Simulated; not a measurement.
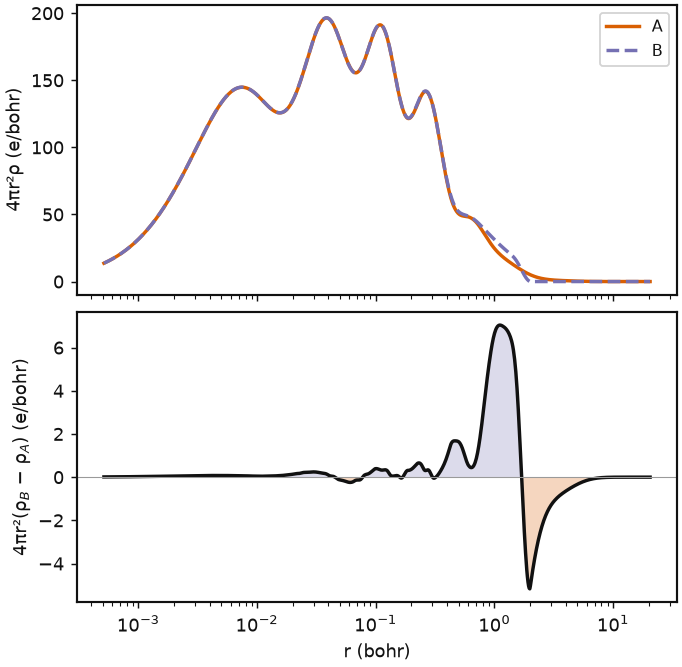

The neutral californium atom in [Rn] 5f10 7s2 (high spin) was computed in two surroundings: the free atom or ion; the hard spherical wall at 2 bohr. Level of theory: scalar-relativistic Kohn-Sham, LDA (Slater exchange, Perdew-Wang correlation), spin-polarised, spherical densities, point nucleus. Computed with the in-house radial solver.

The plot shows both radial densities and the radial density of run B less that of run A; on the logarithmic r axis, areas aren't charges.

Question: Which run is A and which is B? Where does the charge move?

Answer: A is the free atom or ion; B is the hard spherical wall at 2 bohr. B holds 5.5 electrons more than A where the difference is positive (most at r = 1.1 bohr) and 5.5 electrons fewer where it is negative (most at r = 2.0 bohr), with no net change. The tighter surroundings push the outer density inwards. The energy of B less that of A is 709.6 eV.

Cost: of two timed runs behind this, the shorter took 0.4 s of wall time and the longer 0.72 s, on one thread (processor not recorded).
